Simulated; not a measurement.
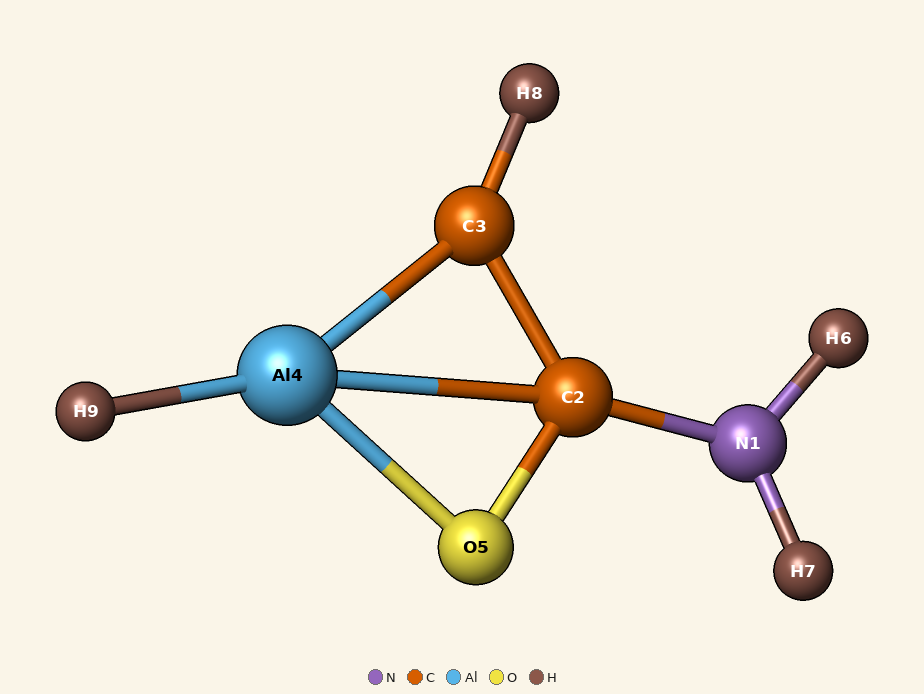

Sticks follow a distance rule. Harmonic vibrations computed with RKS PBE0-D4/def2-TZVP at a stationary point of the same level.

### How many imaginary frequencies does it have?

A minimum: no imaginary frequency, and the lowest mode lies at 147 cm⁻¹.

### How many vibrational modes are there, and where do they lie?

21 modes: 147, 280, 392, 475, 487, 525, 569, 658, 688, 727, 823, 978, 1044, 1089, 1383, 1544, 1643, 1968, 3271, 3629, 3758 cm⁻¹.

Timing: the PBE0-D4/def2-TZVP vibrational analysis behind this (9 atoms in its input) took 3.1 min on 2 threads of Arm Neoverse V1. The host was shared with other jobs. The program was a development build.
